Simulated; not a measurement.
**Molecular dynamics, with input and output: CH6Cl2OSi (part 1 of 3)**

- system: CH6Cl2OSi
- method: RKS PBE0-D4/def2-SVP

It belongs to a series of runs on one base structure; here: dynamics from the highest image of the converged band. Figures and captions count atoms from 1; the log counts them from 0 in places.

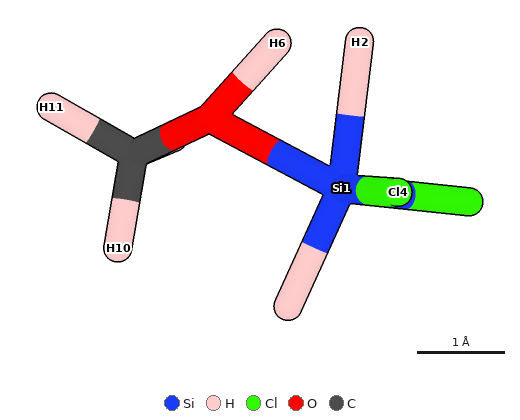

The starting structure (stick view, seen at a tilt; atoms are numbered from 1 in the order of the input).

Results in brief

| quantity | value |
| --- | --- |
| outcome | finished |
| mean temperature over the second half | 1485 K |
| trajectory | 132 steps, 66 fs |
| ensemble | nve |
| temperature in the input | 300.0 K |
| time step | 0.5 fs |
| potential energy (last step) | −36079.1612 eV |
| mean-field energy (last step) | −36078.9433 eV |
| largest force (length of the vector) (last step) | 2.658 eV/Å |
| hardware | 2 threads of Intel Xeon (Sapphire Rapids), 16 GiB of memory available, shared host |
| wall time | 5.1 min (CPU time 9.9 min) |
| peak memory | 0.28 GiB |

Remarks

So short a trajectory is not equilibrated.

The input
```yaml
crystal:
  periodic: [false, false, false]
  atoms:
    - { symbol: Si, position_ang: [-0.045574, -1.233318, -0.305758] }
    - { symbol: H, position_ang: [1.599165, -0.925778, -0.623968] }
    - { symbol: Cl, position_ang: [-0.481257, -1.061117, -2.329813] }
    - { symbol: Cl, position_ang: [0.524107, -3.118784, 0.367698] }
    - { symbol: H, position_ang: [-1.413722, -1.183316, 0.285754] }
    - { symbol: H, position_ang: [1.360915, 0.015898, -0.168149] }
    - { symbol: O, position_ang: [0.423279, 0.367853, 0.444123] }
    - { symbol: C, position_ang: [-0.339526, 1.559397, 0.555364] }
    - { symbol: H, position_ang: [-0.396484, 2.07638, -0.414315] }
    - { symbol: H, position_ang: [-1.354946, 1.290482, 0.8825] }
    - { symbol: H, position_ang: [0.124142, 2.212502, 1.306663] }
basis:
  gaussian: { orbitals: def2-SVP }
hamiltonian:
  xc: pbe0
  dispersion: d4
md:
  timestep: 0.5
  n_steps: 132
  ensemble: nve
  temperature: 300.0
  initial_velocities: maxwell_boltzmann
  seed: 6107
```

Launch command:
```bash
dft run input.yaml --threads 2 --pin off --max-ram 3072MiB --backend cpu --events-out ev --progress --plain --runs-dir out
```

What the program printed
```
Engine: dft, x86_64-unknown-linux-gnu
Functional definition: PBE0
  parameter a = 0.25
  parameter kappa = 0.804
  parameter beta = 0.06672455060314922
  exchange = (1 - a)*pbe_x(kappa = kappa, mu = beta*pi^2/3) + a*exact_x
  correlation = pbe_c(beta = beta)
1154 factors; integrals over basis functions are off by at most 4.9e-4 eV
mean field evaluation 1: about -36075.0415 eV, gradient 3.6e1 eV
mean field evaluation 2: about -36072.0726 eV, gradient 5.4e1 eV
mean field evaluation 4: about -36077.7644 eV, gradient 2.2e0 eV
mean field evaluation 8: about -36077.7893 eV, gradient 9.8e-2 eV
mean field evaluation 16: about -36077.7893 eV, gradient 1.3e-5 eV
mean field -36077.78932343 eV, -1325.8343032320 hartree, gradient 1.3e-5 eV, S^2 0.000000; 0 other end points of the search recorded, 0 dependent functions left out
the calculation of the forces begins
reference -36077.78934967 eV, -1325.8343041965 hartree; 34, 34 occupied and 78, 78 virtual orbitals, 1154 factors
md step     0: t =     0.00 fs  T =   300.0 K  F+E_penalty+E_count = -36078.02446828 eV  E_kin = 0.349002 eV  conserved = -36077.67546629 eV  (27 SCF iters)
these checks for a lower state are left out or cut short: starts, cluster_reference, orbital_swaps, neighbouring_geometries, increment
1154 factors; integrals over basis functions are off by at most 4.7e-4 eV
mean field -36077.77566009 eV, -1325.8338011138 hartree, gradient 7.9e-5 eV, S^2 0.000000; 0 other end points of the search recorded, 0 dependent functions left out
the calculation of the forces begins
reference -36077.77568628 eV, -1325.8338020762 hartree; 34, 34 occupied and 78, 78 virtual orbitals, 1154 factors
md step     1: t =     0.50 fs  T =   288.5 K  F+E_penalty+E_count = -36078.01087338 eV  E_kin = 0.335599 eV  conserved = -36077.67527467 eV  (26 SCF iters, 3 dispersion substeps)
[... from here on the SCF iterations and repeated set-up lines of each step are left out, up to the last step ...]
md step     2: t =     1.00 fs  T =   257.1 K  F+E_penalty+E_count = -36077.97372185 eV  E_kin = 0.299113 eV  conserved = -36077.67460847 eV  (25 SCF iters, 3 dispersion substeps)
md step     3: t =     1.50 fs  T =   214.9 K  F+E_penalty+E_count = -36077.92368598 eV  E_kin = 0.250020 eV  conserved = -36077.67366571 eV  (26 SCF iters, 3 dispersion substeps)
md step     4: t =     2.00 fs  T =   174.3 K  F+E_penalty+E_count = -36077.87559027 eV  E_kin = 0.202791 eV  conserved = -36077.67279926 eV  (25 SCF iters, 3 dispersion substeps)
md step     5: t =     2.50 fs  T =   146.6 K  F+E_penalty+E_count = -36077.84294203 eV  E_kin = 0.170578 eV  conserved = -36077.67236377 eV  (27 SCF iters, 3 dispersion substeps)
md step     6: t =     3.00 fs  T =   137.6 K  F+E_penalty+E_count = -36077.83256148 eV  E_kin = 0.160059 eV  conserved = -36077.67250292 eV  (27 SCF iters, 3 dispersion substeps)
md step     7: t =     3.50 fs  T =   145.5 K  F+E_penalty+E_count = -36077.84239114 eV  E_kin = 0.169321 eV  conserved = -36077.67306987 eV  (26 SCF iters, 3 dispersion substeps)
md step     8: t =     4.00 fs  T =   163.2 K  F+E_penalty+E_count = -36077.86361975 eV  E_kin = 0.189858 eV  conserved = -36077.67376154 eV  (27 SCF iters, 3 dispersion substeps)
md step     9: t =     4.50 fs  T =   181.3 K  F+E_penalty+E_count = -36077.88524153 eV  E_kin = 0.210924 eV  conserved = -36077.67431770 eV  (25 SCF iters, 3 dispersion substeps)
md step    10: t =     5.00 fs  T =   192.2 K  F+E_penalty+E_count = -36077.89815147 eV  E_kin = 0.223538 eV  conserved = -36077.67461302 eV  (25 SCF iters, 3 dispersion substeps)
md step    11: t =     5.50 fs  T =   191.4 K  F+E_penalty+E_count = -36077.89730139 eV  E_kin = 0.222674 eV  conserved = -36077.67462729 eV  (26 SCF iters, 3 dispersion substeps)
md step    12: t =     6.00 fs  T =   178.6 K  F+E_penalty+E_count = -36077.88220423 eV  E_kin = 0.207820 eV  conserved = -36077.67438428 eV  (26 SCF iters, 3 dispersion substeps)
md step    13: t =     6.50 fs  T =   157.0 K  F+E_penalty+E_count = -36077.85659997 eV  E_kin = 0.182665 eV  conserved = -36077.67393451 eV  (27 SCF iters, 3 dispersion substeps)
md step    14: t =     7.00 fs  T =   132.5 K  F+E_penalty+E_count = -36077.82756781 eV  E_kin = 0.154190 eV  conserved = -36077.67337813 eV  (27 SCF iters, 3 dispersion substeps)
md step    15: t =     7.50 fs  T =   112.6 K  F+E_penalty+E_count = -36077.80381895 eV  E_kin = 0.130937 eV  conserved = -36077.67288161 eV  (30 SCF iters, 3 dispersion substeps)
md step    16: t =     8.00 fs  T =   103.5 K  F+E_penalty+E_count = -36077.79303786 eV  E_kin = 0.120403 eV  conserved = -36077.67263536 eV  (30 SCF iters, 3 dispersion substeps)
md step    17: t =     8.50 fs  T =   108.5 K  F+E_penalty+E_count = -36077.79896988 eV  E_kin = 0.126215 eV  conserved = -36077.67275506 eV  (30 SCF iters, 3 dispersion substeps)
md step    18: t =     9.00 fs  T =   125.9 K  F+E_penalty+E_count = -36077.81968302 eV  E_kin = 0.146474 eV  conserved = -36077.67320883 eV  (30 SCF iters, 3 dispersion substeps)
md step    19: t =     9.50 fs  T =   149.8 K  F+E_penalty+E_count = -36077.84809727 eV  E_kin = 0.174273 eV  conserved = -36077.67382463 eV  (28 SCF iters, 3 dispersion substeps)
md step    20: t =    10.00 fs  T =   172.1 K  F+E_penalty+E_count = -36077.87463397 eV  E_kin = 0.200256 eV  conserved = -36077.67437794 eV  (29 SCF iters, 3 dispersion substeps)
md step    21: t =    10.50 fs  T =   185.7 K  F+E_penalty+E_count = -36077.89073487 eV  E_kin = 0.216061 eV  conserved = -36077.67467394 eV  (29 SCF iters, 3 dispersion substeps)
md step    22: t =    11.00 fs  T =   186.8 K  F+E_penalty+E_count = -36077.89196061 eV  E_kin = 0.217369 eV  conserved = -36077.67459115 eV  (29 SCF iters, 3 dispersion substeps)
md step    23: t =    11.50 fs  T =   176.9 K  F+E_penalty+E_count = -36077.87989500 eV  E_kin = 0.205783 eV  conserved = -36077.67411214 eV  (29 SCF iters, 3 dispersion substeps)
md step    24: t =    12.00 fs  T =   162.4 K  F+E_penalty+E_count = -36077.86231447 eV  E_kin = 0.188949 eV  conserved = -36077.67336546 eV  (29 SCF iters, 3 dispersion substeps)
md step    25: t =    12.50 fs  T =   153.3 K  F+E_penalty+E_count = -36077.85103409 eV  E_kin = 0.178396 eV  conserved = -36077.67263799 eV  (29 SCF iters, 3 dispersion substeps)
md step    26: t =    13.00 fs  T =   159.2 K  F+E_penalty+E_count = -36077.85742330 eV  E_kin = 0.185154 eV  conserved = -36077.67226919 eV  (29 SCF iters, 3 dispersion substeps)
md step    27: t =    13.50 fs  T =   184.6 K  F+E_penalty+E_count = -36077.88725760 eV  E_kin = 0.214809 eV  conserved = -36077.67244862 eV  (29 SCF iters, 3 dispersion substeps)
md step    28: t =    14.00 fs  T =   227.6 K  F+E_penalty+E_count = -36077.93787817 eV  E_kin = 0.264796 eV  conserved = -36077.67308214 eV  (29 SCF iters, 3 dispersion substeps)
md step    29: t =    14.50 fs  T =   280.0 K  F+E_penalty+E_count = -36077.99956588 eV  E_kin = 0.325699 eV  conserved = -36077.67386668 eV  (29 SCF iters, 3 dispersion substeps)
md step    30: t =    15.00 fs  T =   331.4 K  F+E_penalty+E_count = -36078.06006715 eV  E_kin = 0.385569 eV  conserved = -36077.67449861 eV  (29 SCF iters, 3 dispersion substeps)
md step    31: t =    15.50 fs  T =   373.5 K  F+E_penalty+E_count = -36078.10931696 eV  E_kin = 0.434510 eV  conserved = -36077.67480681 eV  (29 SCF iters, 3 dispersion substeps)
md step    32: t =    16.00 fs  T =   401.9 K  F+E_penalty+E_count = -36078.14225288 eV  E_kin = 0.467493 eV  conserved = -36077.67475943 eV  (29 SCF iters, 3 dispersion substeps)
md step    33: t =    16.50 fs  T =   417.0 K  F+E_penalty+E_count = -36078.15950910 eV  E_kin = 0.485109 eV  conserved = -36077.67440021 eV  (30 SCF iters, 3 dispersion substeps)
md step    34: t =    17.00 fs  T =   423.8 K  F+E_penalty+E_count = -36078.16679988 eV  E_kin = 0.492987 eV  conserved = -36077.67381293 eV  (30 SCF iters, 3 dispersion substeps)
md step    35: t =    17.50 fs  T =   430.1 K  F+E_penalty+E_count = -36078.17352006 eV  E_kin = 0.500388 eV  conserved = -36077.67313209 eV  (29 SCF iters, 3 dispersion substeps)
md step    36: t =    18.00 fs  T =   445.2 K  F+E_penalty+E_count = -36078.19049483 eV  E_kin = 0.517941 eV  conserved = -36077.67255385 eV  (29 SCF iters, 3 dispersion substeps)
md step    37: t =    18.50 fs  T =   476.7 K  F+E_penalty+E_count = -36078.22683135 eV  E_kin = 0.554538 eV  conserved = -36077.67229368 eV  (29 SCF iters, 3 dispersion substeps)
md step    38: t =    19.00 fs  T =   527.9 K  F+E_penalty+E_count = -36078.28660175 eV  E_kin = 0.614119 eV  conserved = -36077.67248249 eV  (29 SCF iters, 3 dispersion substeps)
md step    39: t =    19.50 fs  T =   596.4 K  F+E_penalty+E_count = -36078.36687496 eV  E_kin = 0.693793 eV  conserved = -36077.67308188 eV  (28 SCF iters, 3 dispersion substeps)
md step    40: t =    20.00 fs  T =   674.3 K  F+E_penalty+E_count = -36078.45832163 eV  E_kin = 0.784426 eV  conserved = -36077.67389522 eV  (29 SCF iters, 3 dispersion substeps)
md step    41: t =    20.50 fs  T =   750.9 K  F+E_penalty+E_count = -36078.54823311 eV  E_kin = 0.873568 eV  conserved = -36077.67466483 eV  (29 SCF iters, 3 dispersion substeps)
md step    42: t =    21.00 fs  T =   816.1 K  F+E_penalty+E_count = -36078.62454150 eV  E_kin = 0.949371 eV  conserved = -36077.67517097 eV  (29 SCF iters, 3 dispersion substeps)
md step    43: t =    21.50 fs  T =   863.1 K  F+E_penalty+E_count = -36078.67934157 eV  E_kin = 1.004067 eV  conserved = -36077.67527485 eV  (29 SCF iters, 3 dispersion substeps)
md step    44: t =    22.00 fs  T =   890.7 K  F+E_penalty+E_count = -36078.71113473 eV  E_kin = 1.036202 eV  conserved = -36077.67493298 eV  (29 SCF iters, 3 dispersion substeps)
md step    45: t =    22.50 fs  T =   903.6 K  F+E_penalty+E_count = -36078.72545992 eV  E_kin = 1.051232 eV  conserved = -36077.67422751 eV  (29 SCF iters, 3 dispersion substeps)
md step    46: t =    23.00 fs  T =   911.2 K  F+E_penalty+E_count = -36078.73346442 eV  E_kin = 1.060068 eV  conserved = -36077.67339622 eV  (29 SCF iters, 3 dispersion substeps)
md step    47: t =    23.50 fs  T =   924.4 K  F+E_penalty+E_count = -36078.74811525 eV  E_kin = 1.075339 eV  conserved = -36077.67277665 eV  (29 SCF iters, 3 dispersion substeps)
md step    48: t =    24.00 fs  T =   951.0 K  F+E_penalty+E_count = -36078.77901433 eV  E_kin = 1.106378 eV  conserved = -36077.67263592 eV  (29 SCF iters, 3 dispersion substeps)
md step    49: t =    24.50 fs  T =   993.2 K  F+E_penalty+E_count = -36078.82838510 eV  E_kin = 1.155389 eV  conserved = -36077.67299616 eV  (29 SCF iters, 3 dispersion substeps)
md step    50: t =    25.00 fs  T =  1046.2 K  F+E_penalty+E_count = -36078.89070136 eV  E_kin = 1.217065 eV  conserved = -36077.67363644 eV  (29 SCF iters, 3 dispersion substeps)
md step    51: t =    25.50 fs  T =  1101.7 K  F+E_penalty+E_count = -36078.95594624 eV  E_kin = 1.281684 eV  conserved = -36077.67426247 eV  (29 SCF iters, 3 dispersion substeps)
md step    52: t =    26.00 fs  T =  1151.4 K  F+E_penalty+E_count = -36079.01408685 eV  E_kin = 1.339414 eV  conserved = -36077.67467246 eV  (29 SCF iters, 3 dispersion substeps)
md step    53: t =    26.50 fs  T =  1189.3 K  F+E_penalty+E_count = -36079.05834329 eV  E_kin = 1.383552 eV  conserved = -36077.67479160 eV  (29 SCF iters, 3 dispersion substeps)
md step    54: t =    27.00 fs  T =  1213.7 K  F+E_penalty+E_count = -36079.08656735 eV  E_kin = 1.411942 eV  conserved = -36077.67462513 eV  (29 SCF iters, 3 dispersion substeps)
md step    55: t =    27.50 fs  T =  1226.7 K  F+E_penalty+E_count = -36079.10127886 eV  E_kin = 1.427057 eV  conserved = -36077.67422168 eV  (29 SCF iters, 3 dispersion substeps)
md step    56: t =    28.00 fs  T =  1233.7 K  F+E_penalty+E_count = -36079.10886112 eV  E_kin = 1.435179 eV  conserved = -36077.67368248 eV  (29 SCF iters, 3 dispersion substeps)
md step    57: t =    28.50 fs  T =  1241.8 K  F+E_penalty+E_count = -36079.11785484 eV  E_kin = 1.444679 eV  conserved = -36077.67317543 eV  (29 SCF iters, 3 dispersion substeps)
md step    58: t =    29.00 fs  T =  1257.9 K  F+E_penalty+E_count = -36079.13624395 eV  E_kin = 1.463344 eV  conserved = -36077.67290006 eV  (29 SCF iters, 3 dispersion substeps)
md step    59: t =    29.50 fs  T =  1285.4 K  F+E_penalty+E_count = -36079.16834849 eV  E_kin = 1.495353 eV  conserved = -36077.67299537 eV  (28 SCF iters, 3 dispersion substeps)
md step    60: t =    30.00 fs  T =  1323.2 K  F+E_penalty+E_count = -36079.21273786 eV  E_kin = 1.539291 eV  conserved = -36077.67344645 eV  (29 SCF iters, 3 dispersion substeps)
md step    61: t =    30.50 fs  T =  1365.4 K  F+E_penalty+E_count = -36079.26246358 eV  E_kin = 1.588378 eV  conserved = -36077.67408598 eV  (25 SCF iters, 3 dispersion substeps)
md step    62: t =    31.00 fs  T =  1403.7 K  F+E_penalty+E_count = -36079.30762280 eV  E_kin = 1.632942 eV  conserved = -36077.67468127 eV  (27 SCF iters, 3 dispersion substeps)
md step    63: t =    31.50 fs  T =  1430.3 K  F+E_penalty+E_count = -36079.33898049 eV  E_kin = 1.663947 eV  conserved = -36077.67503341 eV  (27 SCF iters, 3 dispersion substeps)
md step    64: t =    32.00 fs  T =  1440.8 K  F+E_penalty+E_count = -36079.35113966 eV  E_kin = 1.676113 eV  conserved = -36077.67502685 eV  (26 SCF iters, 3 dispersion substeps)
md step    65: t =    32.50 fs  T =  1435.3 K  F+E_penalty+E_count = -36079.34441809 eV  E_kin = 1.669781 eV  conserved = -36077.67463729 eV  (27 SCF iters, 3 dispersion substeps)
md step    66: t =    33.00 fs  T =  1419.4 K  F+E_penalty+E_count = -36079.32519661 eV  E_kin = 1.651250 eV  conserved = -36077.67394650 eV  (27 SCF iters, 3 dispersion substeps)
md step    67: t =    33.50 fs  T =  1402.3 K  F+E_penalty+E_count = -36079.30451657 eV  E_kin = 1.631354 eV  conserved = -36077.67316302 eV  (26 SCF iters, 3 dispersion substeps)
md step    68: t =    34.00 fs  T =  1394.3 K  F+E_penalty+E_count = -36079.29469151 eV  E_kin = 1.622095 eV  conserved = -36077.67259626 eV  (26 SCF iters, 3 dispersion substeps)
md step    69: t =    34.50 fs  T =  1402.9 K  F+E_penalty+E_count = -36079.30451217 eV  E_kin = 1.631993 eV  conserved = -36077.67251903 eV  (30 SCF iters, 3 dispersion substeps)
md step    70: t =    35.00 fs  T =  1428.8 K  F+E_penalty+E_count = -36079.33516973 eV  E_kin = 1.662190 eV  conserved = -36077.67298003 eV  (31 SCF iters, 3 dispersion substeps)
md step    71: t =    35.50 fs  T =  1466.3 K  F+E_penalty+E_count = -36079.37952897 eV  E_kin = 1.705769 eV  conserved = -36077.67376006 eV  (30 SCF iters, 3 dispersion substeps)
md step    72: t =    36.00 fs  T =  1505.0 K  F+E_penalty+E_count = -36079.42539971 eV  E_kin = 1.750880 eV  conserved = -36077.67451933 eV  (30 SCF iters, 3 dispersion substeps)
md step    73: t =    36.50 fs  T =  1535.0 K  F+E_penalty+E_count = -36079.46068675 eV  E_kin = 1.785689 eV  conserved = -36077.67499738 eV  (30 SCF iters, 3 dispersion substeps)
md step    74: t =    37.00 fs  T =  1549.4 K  F+E_penalty+E_count = -36079.47751799 eV  E_kin = 1.802425 eV  conserved = -36077.67509268 eV  (30 SCF iters, 3 dispersion substeps)
md step    75: t =    37.50 fs  T =  1546.6 K  F+E_penalty+E_count = -36079.47403880 eV  E_kin = 1.799215 eV  conserved = -36077.67482425 eV  (30 SCF iters, 3 dispersion substeps)
md step    76: t =    38.00 fs  T =  1530.1 K  F+E_penalty+E_count = -36079.45428298 eV  E_kin = 1.780014 eV  conserved = -36077.67426880 eV  (30 SCF iters, 3 dispersion substeps)
```
